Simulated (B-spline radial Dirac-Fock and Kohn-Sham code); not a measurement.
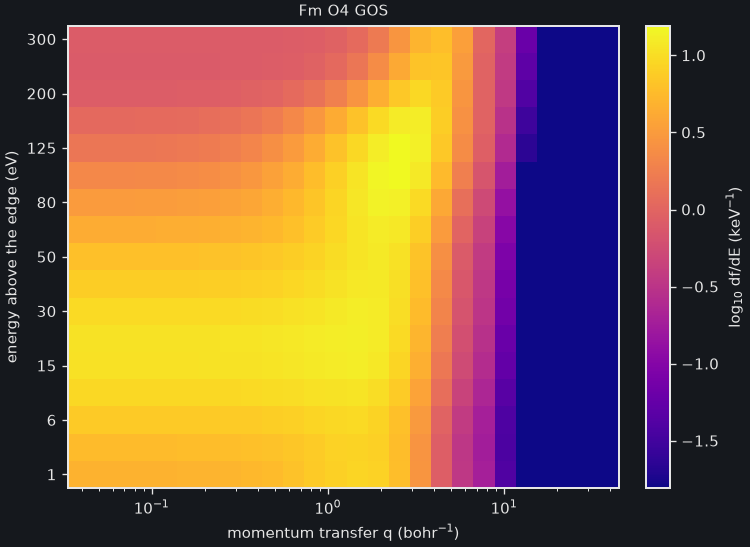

The generalised oscillator strength of one subshell against momentum transfer and energy above the edge (a Bethe surface; one row an energy, not to scale). System: neutral fermium, O4 (5d3/2) edge at 153.4 eV (a computed orbital energy). Level of theory: first Born approximation, a Dirac–Hartree–Slater potential with a Latter tail, continuum alone (no white lines); calculated with a B-spline radial atomic code.

Is there a maximum at finite q at 125 eV above the edge?

Answer. Yes, 15.3 keV⁻¹ near q = 2.5 bohr⁻¹.

What is the optical limit 125 eV above the edge?

Answer. 1.46 keV⁻¹.
